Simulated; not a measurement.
# Calculations on BN2H7

**1. Relaxation**

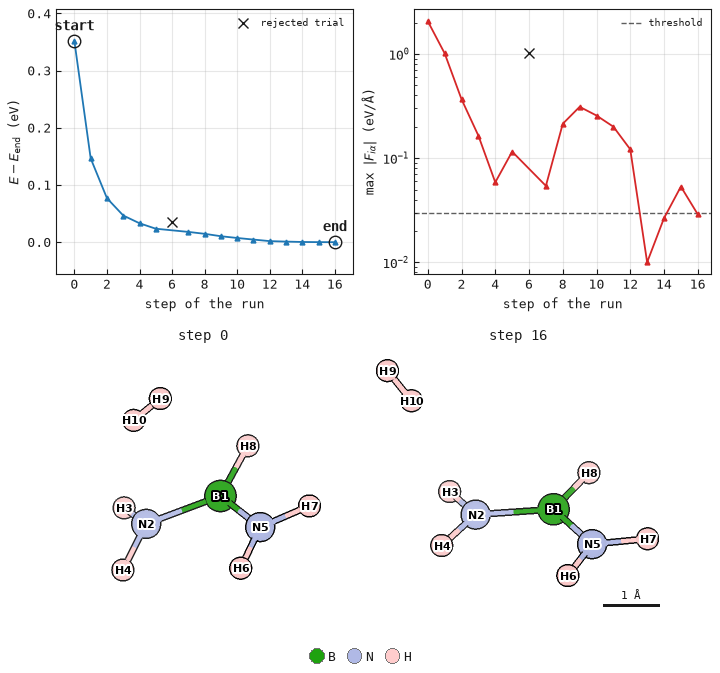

First and last geometry of a relaxation of BN2H7, with the history of the run. Style: ball-and-stick. Shown at a tilt.

The run was meant to prepare an end point of a later path (reaction) calculation, from a guessed geometry; whether the relaxed structure still is that end point isn't judged here.

Computed with an electronic-structure code, RKS PBE0-D4/def2-SVP.

The input:
```yaml
crystal:
  periodic: [false, false, false]
  atoms:
    - { symbol: B, position_ang: [0.057468, -0.109202, 0.179466] }
    - { symbol: "N", position_ang: [0.072274, -0.318799, 1.647021] }
    - { symbol: H, position_ang: [-0.785154, -0.533825, 2.132436] }
    - { symbol: H, position_ang: [0.910226, -0.550389, 2.161245] }
    - { symbol: "N", position_ang: [1.237096, -0.06957, -0.582547] }
    - { symbol: H, position_ang: [2.167231, -0.134038, -0.193732] }
    - { symbol: H, position_ang: [1.218196, 0.122539, -1.572581] }
    - { symbol: H, position_ang: [-1.01224, 0.002595, -0.373094] }
    - { symbol: H, position_ang: [-0.1333, 2.255593, 0.561779] }
    - { symbol: H, position_ang: [-0.157196, 1.890596, 1.180408] }
basis:
  gaussian: { orbitals: def2-SVP }
hamiltonian:
  xc: pbe0
  dispersion: d4
relax:
  f_tol: 0.03
  max_steps: 50
```

Command:
```bash
dft run input.yaml --threads 2 --pin off --max-ram 3072MiB --backend cpu --events-out ev --progress --plain --runs-dir out
```

Did the run converge, and what did it change?

Answer. It converged. H9 moves most after the best rigid fit: 1.66 Å. Largest moves by element: H 1.66 Å, N 0.45 Å, B 0.42 Å. Among the contacts that change: B1–N2 1.483 → 1.415 Å, H9–H10 0.719 → 0.764 Å, B1–N5 1.405 → 1.410 Å. After 15 accepted moves (16 points after the start) the energy has fallen by 0.351 eV. Largest force component: 2.1 eV/Å at the start, 0.029 eV/Å at the end. The line search rejected the trial step at point 6 of the run, counted from 0. The forces were under the threshold at step 13 (counted from 0), but the run went on from there. The run took 24 s on 2 threads of Intel(R) Xeon(R) Platinum 8175M CPU @ 2.50GHz (Skylake/Cascade Lake), with other jobs on the host, peak memory 0.16 GiB.

Limits of the set-up: the start holds two separate molecules, 2.2 Å apart at their closest, whose relative position is a soft coordinate.

**2. Relaxation**

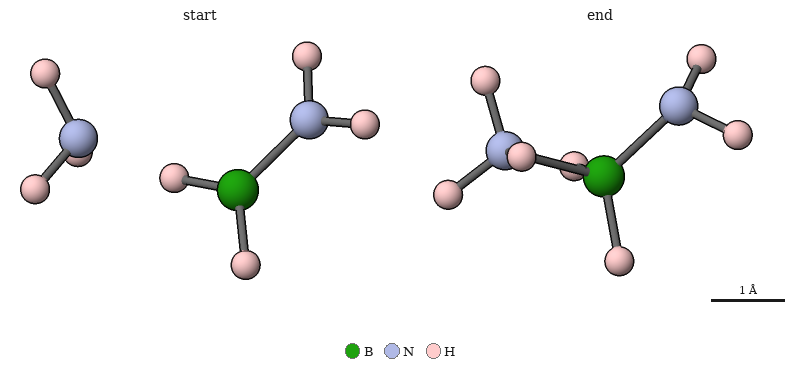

The structure of BN2H7 before (left) and after (right) a relaxation, at one scale.

A ball-and-stick model, seen at a tilt.

The run was meant to prepare an end point of a later path (reaction) calculation, from a guessed geometry; whether the relaxed structure still is that end point isn't judged here.

Theory: RKS PBE0-D4/def2-SVP.

Input file:
```yaml
crystal:
  periodic: [false, false, false]
  atoms:
    - { symbol: B, position_ang: [0.038186, 0.391069, -0.497445] }
    - { symbol: "N", position_ang: [0.004008, 0.064049, 2.234563] }
    - { symbol: H, position_ang: [-0.847035, -0.213625, 2.721155] }
    - { symbol: H, position_ang: [0.692505, 0.293471, 2.949834] }
    - { symbol: "N", position_ang: [1.298768, 0.085918, -1.006201] }
    - { symbol: H, position_ang: [1.532326, -0.815078, -1.400219] }
    - { symbol: H, position_ang: [2.090537, 0.7091, -0.933734] }
    - { symbol: H, position_ang: [-0.871645, -0.396963, -0.63092] }
    - { symbol: H, position_ang: [-0.143834, 1.486227, -0.041086] }
    - { symbol: H, position_ang: [-0.219215, 0.951333, 1.744453] }
basis:
  gaussian: { orbitals: def2-SVP }
hamiltonian:
  xc: pbe0
  dispersion: d4
relax:
  f_tol: 0.03
  max_steps: 50
```

Launched with:
```bash
dft run input.yaml --threads 2 --pin off --max-ram 3072MiB --backend cpu --events-out ev --progress --plain --runs-dir out
```

> What changed between the two?

The largest move after the best rigid fit is that of H3, 1.29 Å. By element the largest moves are H 1.29 Å, N 0.65 Å, B 0.52 Å. Near-neighbour distances that change, for instance: B1–N2 2.752 → 1.685 Å, B1–N5 1.393 → 1.490 Å, B1–H9 1.200 → 1.232 Å, B1–H8 1.211 → 1.232 Å. New bonds form, among them: B1–N2 (2.75 → 1.68 Å). Bond angles that change, for instance: H8–B1–H9 121.4° → 113.1°, B1–N5–H6 123.1° → 115.5°, H6–N5–H7 113.4° → 108.0°. The energy falls by 37.0 kJ/mol in 19 accepted moves (23 points after the start). Largest force component: 0.67 eV/Å at the start, 0.025 eV/Å at the end. The line search rejected the trial steps at points 3, 12, 16, 20 of the run, counted from 0. Cost: 34 s on 2 threads of Intel(R) Xeon(R) Platinum 8175M CPU @ 2.50GHz (Skylake/Cascade Lake) (shared host), peak memory 0.15 GiB.

**3. Path**

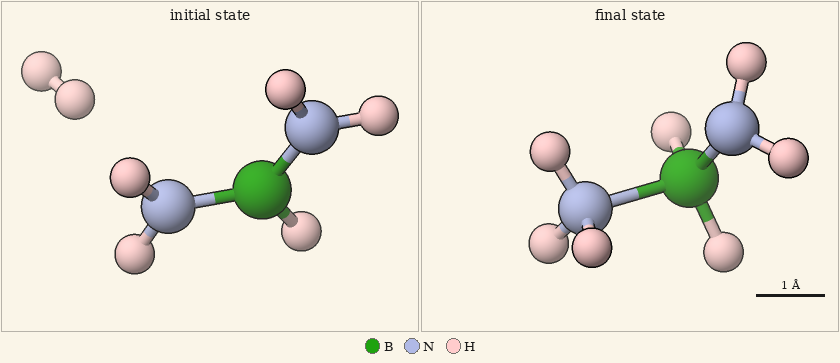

The two relaxed end points of a path for BN2H7, made up at the start of BN2H5 and H₂. A ball-and-stick model, seen at a tilt.

Level of theory: RKS PBE0-D4/def2-SVP.

Set-up: 7 movable images; climbing image; force threshold 0.05 eV/Å; iteration limit 60.

Start:
```xyz
10

B     0.1371   -0.4652   -0.0260
N     0.0690   -0.1582    1.3537
H    -0.8023   -0.1831    1.8616
H     0.8750    0.0087    1.9410
N     1.3469   -0.5096   -0.7489
H     2.2588   -0.3285   -0.3518
H     1.3699   -0.7127   -1.7368
H    -0.8971   -0.6967   -0.6157
H    -0.4443    3.1657    1.8292
H    -0.3385    2.4349    1.6343
```

End:
```xyz
10

B     0.1083    0.5477    0.0129
N    -0.0284    0.3644    1.6820
H    -0.1802   -0.6213    1.9007
H     0.8499    0.6398    2.1243
N     1.2525   -0.3175   -0.3900
H     1.0220   -1.0874   -1.0078
H     2.0523    0.1684   -0.7797
H    -1.0011    0.1848   -0.3818
H     0.2889    1.7611   -0.1021
H    -0.7896    0.9155    2.0819
```

> What barrier does the band find between them, and by what path?

Forward barrier 199.5 kJ/mol, backward barrier 155.2 kJ/mol, with image 5 at the top; the reaction energy is +44.2 kJ/mol. Breaking: H9–H10 (0.76 → 1.02 at the top → 2.58 Å). Forming: B1–H9 (4.12 → 1.42 at the top → 1.23 Å), N2–H10 (2.64 → 1.34 at the top → 1.02 Å). The band is converged. At the top, the vibrational analysis gives one imaginary mode (1369i cm⁻¹), as a transition state must have.

Energies of the converged images:

| image | path (Å) | E (kJ/mol) |
| --- | --- | --- |
| 0 | 0.00 | 0.0 |
| 1 | 0.77 | 0.6 |
| 2 | 1.54 | 2.6 |
| 3 | 2.32 | 13.7 |
| 4 | 3.09 | 72.3 |
| 5 | 3.86 | 199.5 |
| 6 | 4.79 | 74.7 |
| 7 | 5.71 | 47.7 |
| 8 | 6.64 | 44.2 |

The geometry at the top of the path:

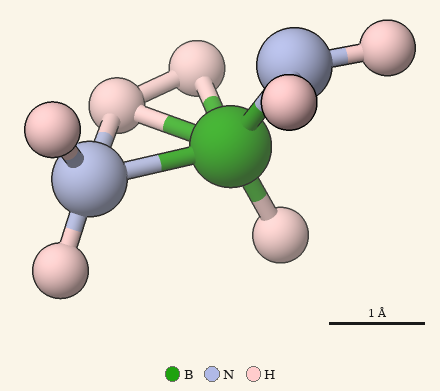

Limits of the set-up: the start holds two separate molecules, 2.6 Å apart at their closest, whose relative position is a soft coordinate.

The run took 3.1 min on 2 threads of Intel(R) Xeon(R) Platinum 8175M CPU @ 2.50GHz (Skylake/Cascade Lake) (shared host), peak memory 0.17 GiB.
